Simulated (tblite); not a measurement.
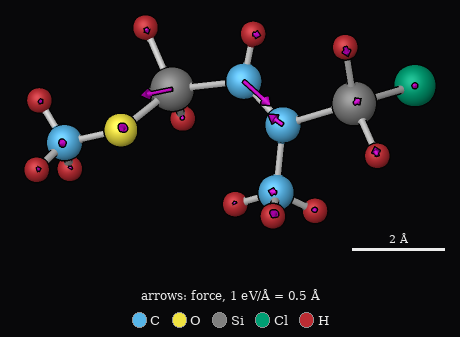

Starting geometry of C₄H₁₁ClOSi₂ with the computed forces as purple arrows. A ball-and-stick model, seen at a tilt.

Computed with GFN2-xTB geometry optimisation, gas phase (tblite). 

### Is this structure relaxed? If not, where do the atoms go?

It isn't relaxed: the largest force vector, on a C atom, is 2.00 eV/Å. The final displacements have little in common with the starting forces (cosine between the two patterns 0.12). The Cl atom moves most after the best rigid fit: 1.19 Å. By element the largest moves are Cl 1.19 Å, H 0.91 Å, C 0.31 Å, O 0.18 Å, Si 0.16 Å. Among the contacts that change: C–Si 1.825 → 1.879 Å, O–Si 1.658 → 1.626 Å, H–Si 1.491 → 1.464 Å, C–C 1.359 → 1.334 Å. Among the angles between lasting bonds that change: O–Si–C 113.0° → 103.9°, C–O–Si 119.3° → 127.9°, C–Si–Cl 103.1° → 108.6°. Among other motions, groups turn about C–Si by about 40°. The energy falls by 23.1 kJ/mol in 186 geometry steps. The run took 1.9 s on 1 thread of Arm Neoverse V1, with other jobs on the host.
